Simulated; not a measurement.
# Ba_In in InP: formation energy and charge states

Ba on an In site (Ba_In) in InP (F4̄3m), in a supercell of 54 atoms. The energies are r²SCAN results of an electronic-structure code. Formation energies are given with chemical potentials of the pure elements. For In that is the In-rich limit. Other conditions shift all charge states alike, by an amount that depends on the compounds of Ba too. The solid line is the lowest formation energy, dotted lines continue each charge state, and the slope is the charge.

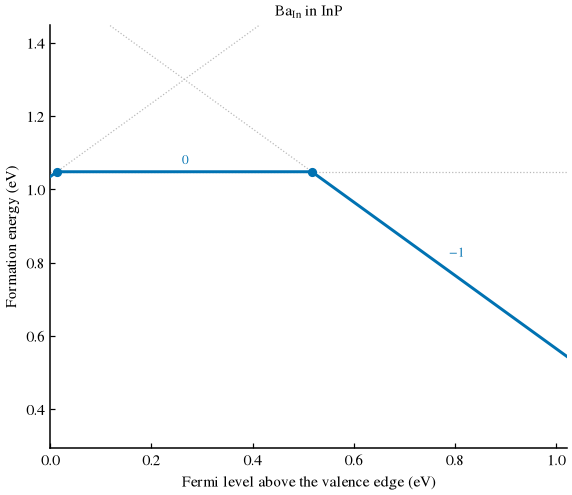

From the valence edge to the conduction edge the lowest charge state goes +1 → 0 → −1. The transition levels are ε(+1/0) = 0.01 eV and ε(0/−1) = 0.52 eV above the valence edge. ε(+1/0) lies so close to a band edge that a cell of 54 atoms can't tell it from a shallow level.

Charge states from +1 to −1 were run. The corrections for finite cell size reach 0.17 eV. The gap is 1.02 eV in r²SCAN, as a rule still less than the measured one. Ba is taken from the pure element. If one of its compounds is more stable under these conditions, the defect costs more, by the same amount in every charge state.

Values given without a source come from calculations.

Measured cost of this study's runs, whether or not they are used above, all on 4 threads of Arm Neoverse V1, shared host:

| run | level | formula | atoms | charge | k-mesh | cutoff | runs | wall time |
| --- | --- | --- | --- | --- | --- | --- | --- | --- |
| relaxation of atoms | r2SCAN | BaIn26P27 | 54 | -1 | 2×2×2 | 500 eV | 1 | 20 min |
| relaxation of atoms | r2SCAN, spin-polarised | BaIn26P27 | 54 | 0 | 2×2×2 | 500 eV | 1 | 66 min |
| relaxation of atoms | r2SCAN | BaIn26P27 | 54 | +1 | 2×2×2 | 500 eV | 1 | 35 min |
| relaxation of atoms | r2SCAN, spin-polarised | BaIn26P27 | 54 | +1 | 2×2×2 | 500 eV | 1 | 79 min |
| relaxation of atoms | r2SCAN | InP | 2 | 0 | 6×6×6 | 500 eV | 1 | 3.1 s |
| SCF, from a saved state | r2SCAN | BaIn26P27 | 54 | -1 | 2×2×2 | 500 eV | 1 | 2 min |
| SCF, from a saved state | r2SCAN, spin-polarised | BaIn26P27 | 54 | 0 | 2×2×2 | 500 eV | 3 | 8.6 to 42 min each |
| SCF and fields at the nuclei, from a saved state | r2SCAN, spin-polarised | BaIn26P27 | 54 | 0 | 2×2×2 | 500 eV | 1 | 4.1 min |
| SCF, from a saved state | r2SCAN | BaIn26P27 | 54 | +1 | 2×2×2 | 500 eV | 1 | 2 min |
| SCF and fields at the nuclei, from a saved state | r2SCAN, spin-polarised | BaIn26P27 | 54 | +1 | 2×2×2 | 500 eV | 1 | 4.2 min |
| SCF and bands | r2SCAN | InP | 2 | 0 | 6×6×6 | 500 eV | 1 | 3.5 s |
| place-levels (post-processing) | r2SCAN | BaIn26P27 | 54 | 0 | – | – | 1 | 0.46 s |

Each time is that of one step. Some steps read the files of earlier runs, which need not all be listed here.
